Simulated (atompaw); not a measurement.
Atompaw 4.2.0.5 input:

```
As 33
LDA-PW scalarrelativistic loggrid 1500 logderivrange -3 5 201
4 4 3 0 0 0
4 0 1
4 1 4
0 0 0
c
c
c
v
c
c
v
c
2
1.85 1.75 1.35 1.82
y
0.3
n
y
4.15
n
y
0.25
n
bloechl sinc
3 -0.5 ultrasoft
```

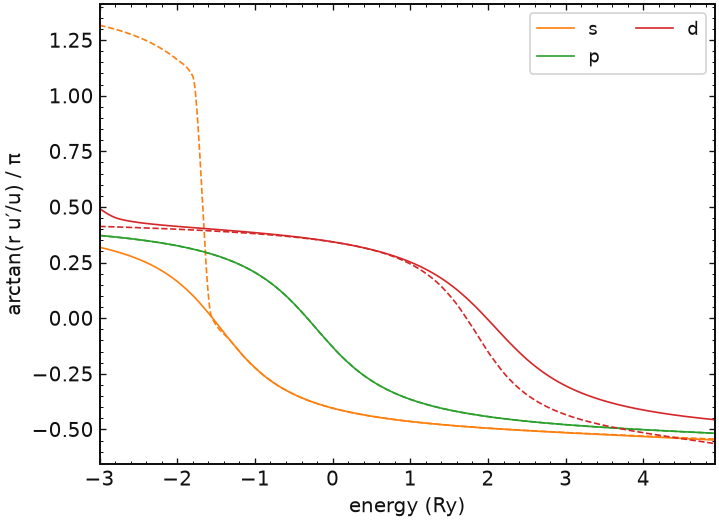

Unwrapped phase arctan(r u′/u) in units of π against energy, all-electron (solid) and pseudo (dashed); the pseudo phase is matched to the all-electron one at the reference energy. Here u = r R(r). A near-vertical step is a level narrower than the spacing of the points behind the curves.

Is there a sign of a ghost state?

Answer. Going away from the reference energies, the phases part by more than π/2 in: s at about -1.7 Ry (below its reference energy, pseudo phase higher, at the flagged ghost). Such a step is either a state that only one of the two atoms has or an ordinary level shifted in energy. The separate test gives: ghost state below the valence levels: s at -23.9 eV.

Over which energies does the pseudo-atom scatter like the all-electron atom (phases within 0.05 rad)?

Answer. s: from about -1.6 Ry upwards; p: over the whole range drawn; d: between about -2.2 and 1.2 Ry.

The calculation behind this took 14 s of wall time on one thread (processor not recorded).
